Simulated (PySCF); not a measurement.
**AlCl3F− (SMILES [F][Al-]([Cl])([Cl])[Cl]) at B2PLYP/def2-SVP**

What is the vertical ionisation energy of AlCl3F− at B2PLYP/def2-SVP? Input form: a Python script.

Program for the calculation: PySCF 2.14.0.

## Step 1: The molecule

AlCl3F−: 5 atoms, total charge -1, spin state singlet. As SMILES, `[F][Al-]([Cl])([Cl])[Cl]`. The shape comes from GFN2-xTB, which is rough for such elements, and wasn't checked as a minimum.

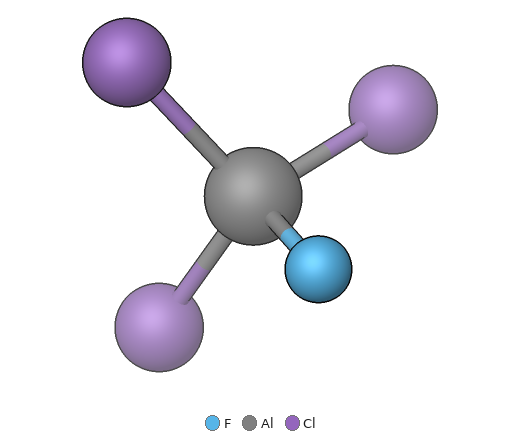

The structure, seen from a chosen angle (fluorine blue, aluminium grey, chlorine purple).

## Step 2: The energy at B2PLYP/def2-SVP

Input file input.py:

```python
# [F][Al-]([Cl])([Cl])[Cl]
from pyscf import gto, dft, mp

mol = gto.M(
    atom='''
F     -1.253229    -0.158907     3.093727
Al    -0.056125    -0.008050     0.132810
Cl     3.212345    -2.283866    -0.070222
Cl    -2.789425    -1.324868    -2.455340
Cl     0.886452     3.775711    -0.700994
''',
    verbose=4,
    basis='def2-svp',
    max_memory=1860,
    charge=-1,
    unit='bohr',
)

mf = dft.RKS(mol, xc='0.53*HF + 0.47*B88, 0.73*LYP')
mf.conv_tol = 1e-10
mf.grids.level = 4
mf.kernel()
if not mf.converged:
    mf = mf.newton().run(mf.mo_coeff, mf.mo_occ)

pt = mp.MP2(mf, frozen=21).run()
e_tot = mf.e_tot + 0.27 * pt.e_corr
print('PT2 part  %.8f' % (0.27 * pt.e_corr))
print(f'total energy: {e_tot:.8f} hartree')
```

On the command line:

```sh
$ OMP_NUM_THREADS=1 python input.py
```

Output:

```text
PySCF version 2.14.0

[... 73 lines left out ...]
converged SCF energy = -1721.82989620183
[... 1 line left out ...]
******** <class 'pyscf.mp.mp2.RMP2'> ********
nocc = 16, nmo = 65
frozen orbitals 21
E(RMP2) = -1722.60265999599  E_corr = -0.772763794159343
E(SCS-RMP2) = -1722.57255096784  E_corr = -0.742654766013961
E_corr(same-spin) = -0.213071292666059
E_corr(oppo-spin) = -0.559692501493285
PT2 part  -0.20864622
total energy: -1722.03854243 hartree
```

Run time: 13 s. Hardware: 1 thread of Arm Neoverse V1, shared host; peak memory 0.45 GiB.

## Step 3: Doublet neutral AlCl3F

Input file input.py:

```python
from pyscf import gto, dft, mp

molecule = gto.Mole()
molecule.atom = '''
F       -0.663180      -0.084090       1.637130
Al      -0.029700      -0.004260       0.070280
Cl       1.699900      -1.208570      -0.037160
Cl      -1.476100      -0.701090      -1.299310
Cl       0.469090       1.998020      -0.370950
'''
molecule.spin = 1
molecule.basis = 'def2-svp'
molecule.verbose = 3
molecule.max_memory = 1860
molecule.charge = 0
molecule.build()

mf = dft.UKS(molecule)
mf.xc = '0.53*HF + 0.47*B88, 0.73*LYP'
mf.grids.level = 4
mf.conv_tol = 1e-10
mf.kernel()
if not mf.converged:
    mf = mf.newton().run(mf.mo_coeff, mf.mo_occ)

pt = mp.MP2(mf, frozen=21).run()
energy = mf.e_tot + 0.27 * pt.e_corr
print('PT2 part  %.8f' % (0.27 * pt.e_corr))
print('Final energy', energy)
```

On the command line:

```sh
$ OMP_NUM_THREADS=1 python input.py
```

Output:

```text
WARN: HOMO -0.398205813165586 >= LUMO -0.398205813165583

converged SCF energy = -1721.60501237991  <S^2> = 0.75886864  2S+1 = 2.0088491
E(UMP2) = -1722.39908763271  E_corr = -0.794075252794772
E(SCS-UMP2) = -1722.36577871195  E_corr = -0.760766332032689
PT2 part  -0.21440032
Final energy -1721.819412698168
```

Wall time 44 s (1 thread of Arm Neoverse V1, shared host); peak memory 0.46 GiB.

## Step 4: Summary of results

Level: B2PLYP/def2-SVP, 21 core orbitals frozen.

```
                                                                        quantity           value
                                                   singlet AlCl3F−: total energy  -1722.03854 Eh
                              singlet AlCl3F−: HOMO energy (SCF part's orbitals)        -4.93 eV
                              singlet AlCl3F−: LUMO energy (SCF part's orbitals)         7.05 eV
          singlet AlCl3F−: HOMO–LUMO gap (to an unbound level, set by the basis)        11.98 eV
                                            doublet neutral AlCl3F: total energy  -1721.81941 Eh
                                doublet neutral AlCl3F: dipole moment (SCF part)          2.38 D
doublet neutral AlCl3F: HOMO energy (SCF part's orbitals) (highest over α and β)       -10.37 eV
 doublet neutral AlCl3F: LUMO energy (SCF part's orbitals) (lowest over α and β)        -7.31 eV
                                                    doublet neutral AlCl3F: ⟨S²⟩           0.759
                             vertical detachment energy (to the doublet neutral)        5.963 eV
```

In words: Removing an electron at fixed nuclei costs 5.96 eV (138 kcal/mol). The negative HOMO energy of the first species, 4.93 eV, lies 1.04 eV below that difference. Mulliken charges (singlet AlCl3F−) run from -0.51 on F1 to +0.87 on Al2; they depend strongly on the basis. Mulliken charges (doublet neutral AlCl3F) run from -0.47 on F1 to +0.89 on Al2; they depend strongly on the basis.
